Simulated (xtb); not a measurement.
**Frequency calculation, with input and output: C$_{2}$H$_{8}$BrGeP (part 1 of 2)**

System: C$_{2}$H$_{8}$BrGeP.
Method: GFN2-xTB (xtb 6.7.1 later snapshot).

The geometry was optimised with GFN2-xTB.

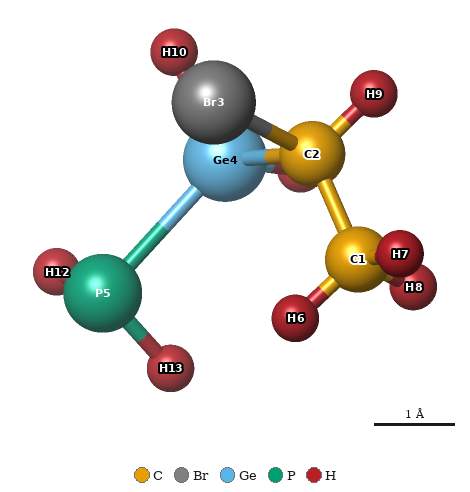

Figure 1. The structure as given in the input (ball-and-stick view, seen at a tilt; atoms are numbered from 1 in the order of the input). Sticks mark near contacts. Bond lengths as drawn: Br–C 1.97 Å, C–C 1.51 Å, C–Ge 2.00 Å, C–H 1.09 Å, Ge–H 1.51 to 1.52 Å, Ge–P 2.30 Å and H–P 1.39 Å.

Input file (mol.coord)
```
$coord
     -1.841783772844     -1.024703991078      2.555249871196  c
      0.684742261258     -1.689604128028      1.402535832436  c
      3.431345799834     -0.257361800913      3.458217705326  br
      1.241417783050     -0.238351156099     -2.044230132575  ge
      0.388981225493      4.021620652122     -1.856769301012  p
     -2.100770738224      1.021302484054      2.595935674660  h
     -2.009950500674     -1.737905527773      4.479992620912  h
     -3.344758548804     -1.852895362457      1.412116743888  h
      0.999797400756     -3.723686431314      1.452651369261  h
      3.962812375124     -0.780910423740     -2.712720749162  h
     -0.315697646380     -1.782635345143     -3.912318893074  h
      1.049024766302      4.382407163836     -4.373279786654  h
     -2.145198199414      3.662667174750     -2.457362057941  h
$end
```

File xcontrol
```
$symmetry
   desy=0.05
$end
```

Machine: 1 thread of Arm Neoverse N1, 24 GiB of memory available, shared host.

Launch command:
```bash
xtb mol.coord -I xcontrol --hess --gfn 2 | tee run.log
```

Log
```
* xtb version 6.7.1
   ID    Z sym.   atoms
    1    6 c      1, 2
    2   35 br     3
    3   32 ge     4
    4   15 p      5
    5    1 h      6-13

           -------------------------------------------------
          |                Calculation Setup                |
           -------------------------------------------------

          program call               : xtb mol.coord -I xcontrol --hess --gfn 2
          coordinate file            : mol.coord
          omp threads                :                     1

molecular fragmentation (1/2 indicates fragments):
1111111111211
# atoms in fragment 1/2:    12     1
 fragment masses (1/2) :      214.58        1.01
CMA distance (Bohr)    :   5.295
constraining FC (au)   :  0.0500

           -------------------------------------------------
          |                 G F N 2 - x T B                 |
           -------------------------------------------------

      * Hamiltonian:
        H0-scaling (s, p, d)           1.850000    2.230000    2.230000
        zeta-weighting                 0.500000
      * Dispersion:
        s8                             2.700000
        a1                             0.520000
        a2                             5.000000
        s9                             5.000000
      * Repulsion:
        kExp                           1.500000    1.000000
        rExp                           1.000000
      * Coulomb:
        alpha                          2.000000
        third order                    shell-resolved
        anisotropic                    true
        a3                             3.000000
        a5                             4.000000
        cn-shift                       1.200000
        cn-exp                         4.000000
        max-rad                        5.000000

          ...................................................
          :                      SETUP                      :
          :.................................................:
          :  # basis functions                  46          :
          :  # atomic orbitals                  43          :
          :  # shells                           21          :
          :  # electrons                        32          :
          :  max. iterations                   250          :
          :  Hamiltonian                  GFN2-xTB          :
          :  restarted?                      false          :
          :  GBSA solvation                  false          :
          :  PC potential                    false          :
          :  electronic temp.          300.0000000     K    :
          :  accuracy                    1.0000000          :
          :  -> integral cutoff          0.2500000E+02      :
          :  -> integral neglect         0.1000000E-07      :
          :  -> SCF convergence          0.1000000E-05 Eh   :
          :  -> wf. convergence          0.1000000E-03 e    :
          :  Broyden damping             0.4000000          :
          :  net charge                          0          :
          :  unpaired electrons                  0          :
          ...................................................

 iter      E             dE          RMSdq      gap      omega  full diag
   1    -16.8928000 -0.168928E+02  0.615E+00    4.34       0.0  T
   2    -16.8716005  0.211996E-01  0.820E+00    4.69       1.0  T
   3    -16.9867797 -0.115179E+00  0.557E+00    4.79       1.0  T
   4    -16.9890840 -0.230422E-02  0.219E+00    4.74       1.0  T
   5    -17.0059365 -0.168526E-01  0.997E-01    4.72       1.0  T
   6    -17.0081360 -0.219945E-02  0.374E-01    4.74       1.0  T
   7    -17.0083381 -0.202065E-03  0.264E-01    4.75       1.0  T
   8    -17.0084731 -0.135011E-03  0.158E-01    4.76       1.0  T
   9    -17.0085083 -0.351876E-04  0.583E-02    4.75       1.0  T
  10    -17.0085175 -0.929282E-05  0.141E-02    4.75       2.0  T
  11    -17.0085176 -0.983630E-07  0.492E-03    4.75       5.6  T
  12    -17.0085177 -0.304360E-07  0.164E-03    4.75      16.9  T
  13    -17.0085177 -0.168246E-08  0.719E-04    4.75      38.6  T
  14    -17.0085177 -0.547885E-09  0.355E-04    4.75      78.0  T

   *** convergence criteria satisfied after 14 iterations ***

         #    Occupation            Energy/Eh            Energy/eV
      -------------------------------------------------------------
         1        2.0000           -0.8301891             -22.5906
       ...           ...                  ...                  ...
        10        2.0000           -0.4688749             -12.7587
        11        2.0000           -0.4578337             -12.4583
        12        2.0000           -0.4470557             -12.1650
        13        2.0000           -0.4380583             -11.9202
        14        2.0000           -0.4113209             -11.1926
        15        2.0000           -0.4017990             -10.9335
        16        2.0000           -0.3938088             -10.7161 (HOMO)
        17                         -0.2193336              -5.9684 (LUMO)
        18                         -0.2125883              -5.7848
        19                         -0.2102347              -5.7208
        20                         -0.1468152              -3.9950
        21                         -0.1065681              -2.8999
       ...                                ...                  ...
        43                          1.3879496              37.7680
      -------------------------------------------------------------
                  HL-Gap            0.1744752 Eh            4.7477 eV
             Fermi-level           -0.3065712 Eh           -8.3422 eV

 SCC (total)                   0 d,  0 h,  0 min,  0.014 sec
 SCC setup                      ...        0 min,  0.000 sec (  0.781%)
 Dispersion                     ...        0 min,  0.000 sec (  0.434%)
 classical contributions        ...        0 min,  0.000 sec (  0.098%)
 integral evaluation            ...        0 min,  0.002 sec ( 12.665%)
 iterations                     ...        0 min,  0.008 sec ( 58.763%)
 molecular gradient             ...        0 min,  0.004 sec ( 26.485%)
 printout                       ...        0 min,  0.000 sec (  0.666%)

         :::::::::::::::::::::::::::::::::::::::::::::::::::::
         ::                     SUMMARY                     ::
         :::::::::::::::::::::::::::::::::::::::::::::::::::::
         :: total energy             -16.882376823716 Eh    ::
         :: gradient norm              0.000044839794 Eh/a0 ::
         :: HOMO-LUMO gap              4.747711512469 eV    ::
         ::.................................................::
         :: SCC energy               -17.008486819615 Eh    ::
         :: -> isotropic ES            0.003464344059 Eh    ::
         :: -> anisotropic ES          0.001527940031 Eh    ::
         :: -> anisotropic XC          0.002628904570 Eh    ::
         :: -> dispersion             -0.010641748928 Eh    ::
         :: repulsion energy           0.126109995899 Eh    ::
         :: add. restraining           0.000000000000 Eh    ::
         :: total charge               0.000000000000 e     ::
         :::::::::::::::::::::::::::::::::::::::::::::::::::::

           -------------------------------------------------
          |                Numerical Hessian                |
           -------------------------------------------------
step length          :   0.00500
SCC accuracy         :   0.30000
Hessian scale factor :   1.00000
frozen atoms in %    :   0.00000    0
RMS gradient         :   0.00004
estimated CPU  time      0.01 min

writing file <hessian>, containing the non-mass-weighted Hessian matrix in atomic units (Eₕ/Bohr²).

 projected vibrational frequencies (cm⁻¹)
eigval :       -0.00    -0.00    -0.00     0.00     0.00     0.00
eigval :       38.12    68.19    97.76   126.81   226.01   248.60
eigval :      306.63   357.04   371.32   486.52   568.88   606.09
eigval :      634.66   712.71   738.92   831.03   979.47  1036.29
eigval :     1090.85  1119.42  1139.49  1247.61  1411.21  1479.45
eigval :     1492.72  1814.59  1945.92  2248.93  2311.51  2958.39
eigval :     2985.94  2990.54  3009.49
           -------------------------------------------------
          |                Property Printout                |
           -------------------------------------------------

    * Orbital Energies and Occupations

         #    Occupation            Energy/Eh            Energy/eV
      -------------------------------------------------------------
         1        2.0000           -0.8301889             -22.5906
       ...           ...                  ...                  ...
         4        2.0000           -0.6247574             -17.0005
         5        2.0000           -0.5767758             -15.6949
         6        2.0000           -0.5239029             -14.2561
         7        2.0000           -0.5119216             -13.9301
         8        2.0000           -0.4921138             -13.3911
         9        2.0000           -0.4809894             -13.0884
        10        2.0000           -0.4688745             -12.7587
        11        2.0000           -0.4578341             -12.4583
        12        2.0000           -0.4470573             -12.1650
        13        2.0000           -0.4380584             -11.9202
        14        2.0000           -0.4113217             -11.1926
        15        2.0000           -0.4017989             -10.9335
        16        2.0000           -0.3938089             -10.7161 (HOMO)
        17                         -0.2193337              -5.9684 (LUMO)
        18                         -0.2125891              -5.7848
        19                         -0.2102350              -5.7208
        20                         -0.1468166              -3.9951
        21                         -0.1065698              -2.8999
        22                         -0.0714103              -1.9432
        23                         -0.0405552              -1.1036
        24                          0.0048221               0.1312
        25                          0.0168245               0.4578
        26                          0.0245643               0.6684
        27                          0.0451733               1.2292
       ...                                ...                  ...
        43                          1.3879475              37.7680
      -------------------------------------------------------------
                  HL-Gap            0.1744753 Eh            4.7477 eV
             Fermi-level           -0.3065713 Eh           -8.3422 eV

     #   Z          covCN         q      C6AA      α(0)
     1   6          3.833    -0.090    22.186     6.701
     2   6          3.694     0.000    20.755     6.518
     3  35          1.225    -0.197   190.549    22.257
     4  32          3.944     0.136   168.833    23.316
     5  15          2.897    -0.067   163.328    22.963
     6   1          0.924     0.049     2.330     2.387
     7   1          0.925     0.047     2.361     2.403
     8   1          0.924     0.036     2.504     2.475
     9   1          0.926     0.036     2.499     2.472
    10   1          0.935    -0.019     3.409     2.887
    11   1          0.932    -0.031     3.658     2.991
    12   1          0.977     0.048     2.333     2.387
    13   1          0.977     0.052     2.290     2.365

 Mol. C6AA /au·bohr⁶  :       3802.473613
 Mol. C8AA /au·bohr⁸  :     179254.317089
 Mol. α(0) /au        :        102.121384
```
